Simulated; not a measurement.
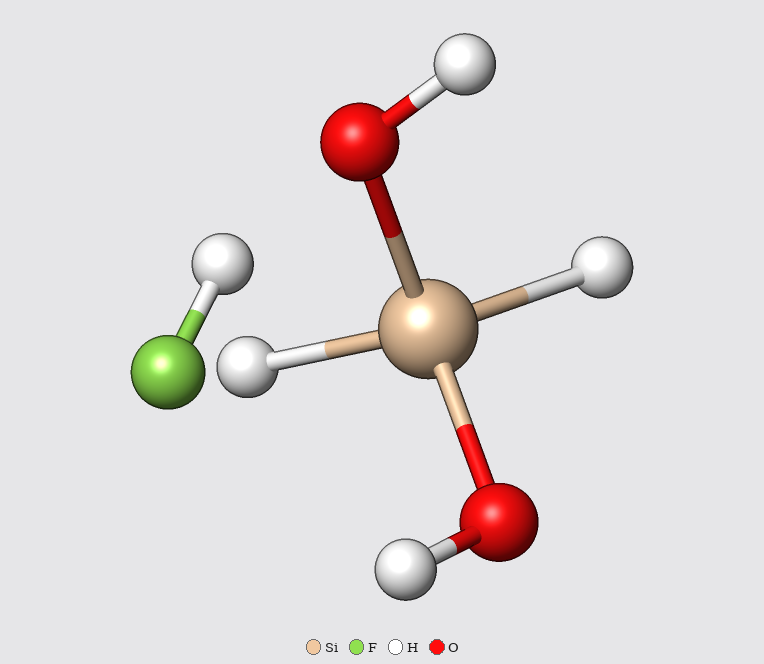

Harmonic vibrations computed with RKS PBE0-D4/def2-TZVP at a stationary point of the same level.

Question: Is this a minimum or a saddle point?

Answer: A minimum: no imaginary frequency, and the lowest mode lies at 79 cm⁻¹.

Question: List the wavenumbers.

Answer: 21 modes: 79, 99, 228, 297, 349, 433, 616, 741, 749, 801, 859, 888, 940, 950, 965, 992, 2262, 2269, 3604, 3856, 3898 cm⁻¹.

The PBE0-D4/def2-TZVP vibrational analysis behind this (9 atoms in its input) took 99 s of wall time on 3 threads of Intel Xeon at 2.3 GHz. The host was shared, and the program was a development build.
